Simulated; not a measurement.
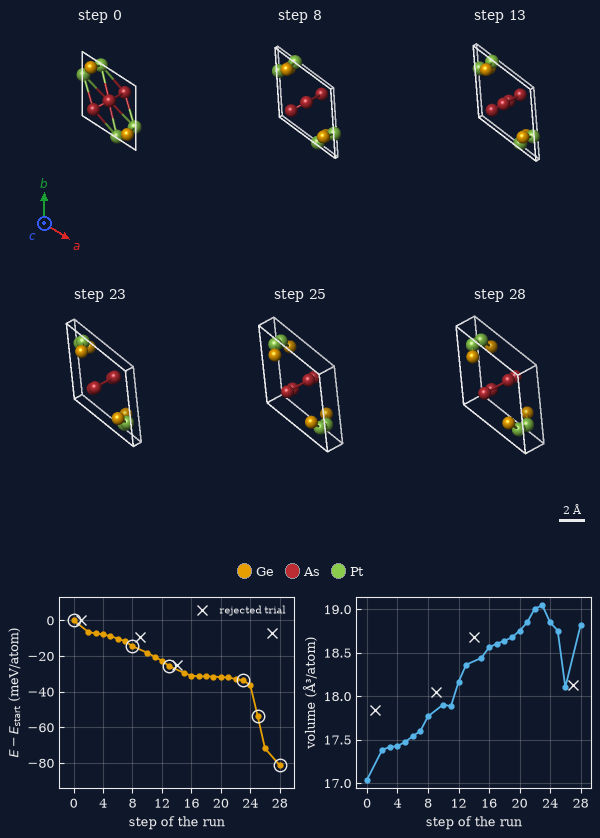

Frames of a relaxation of a crystal of GeAs2Pt2 (built on the NbS2Cl2-12 type type), marked on the history of the run. A ball-and-stick model of the cell of the calculation, seen along the c axis.

These are results of DFT, r2SCAN+rVV10, plane waves, PAW, not measurements. Settings: plane-wave cutoff 500 eV; k-point mesh 6 × 6 × 4; occupations fermi dirac; smearing width 0.03 eV; no spin polarisation; cell and atoms relaxed; force threshold 0.01 eV/Å; at most 120 steps.

> Describe the path.

The run was cut off at its time limit before the relaxation converged, so the last structure is only a point on the way. Over 24 accepted moves (28 points after the start) the energy falls by 81.2 meV per atom. Largest force component: 0.19 eV/Å at the start, 0.17 eV/Å at the end. Pressure: 1.18 GPa at the start and −2.25 GPa at the end. The line search rejected the trial steps at points 1, 9, 14, 27 of the run. The largest moves relative to the cell, 1.22 Å, are those of As atoms. By element the largest moves are As 1.22 Å, Ge 0.94 Å, Pt 0.93 Å. The volume changes by +10.4 %, with a = b 5.278 → 6.563 Å (+24.3 %), c 7.437 → 7.425 Å (−0.2 %), α 98.2° → 106.4°, β 98.2° → 106.4°, γ 120.8° → 128.8°. Near-neighbour distances that change, for instance: As–As 2.805 → 5.668 Å, As–As 6.064 → 3.221 Å, As–As 5.947 → 3.237 Å, As–Pt 2.818 → 4.641 Å. Bonds break, among them: As–As (2.80 → 5.67 Å). Bond angles that change, for instance: As–As–As 149.0° → 98.3°, As–As–Pt 137.7° → 94.3°, Pt–Ge–Pt 169.4° → 139.2°. The space group stays C2/m (No. 12). The run took 7.6 min on 4 threads of Intel(R) Xeon(R) 6975P-C (Granite Rapids), with other jobs on the host, peak memory 1.8 GiB. From step 0 to 8: Ge atoms move most (0.35 Å), volume +4.3 %, energy −14.4 meV per atom. From step 8 to 13: As atoms move most (0.24 Å), volume +3.3 %, energy −11.2 meV per atom. From step 13 to 23: As atoms move most (0.56 Å), volume +3.7 %, energy −8.0 meV per atom. From step 23 to 25: As atoms move most (0.33 Å), volume −1.5 %, energy −19.9 meV per atom. From step 25 to 28: As atoms move most (0.10 Å), volume +0.3 %, energy −27.7 meV per atom.
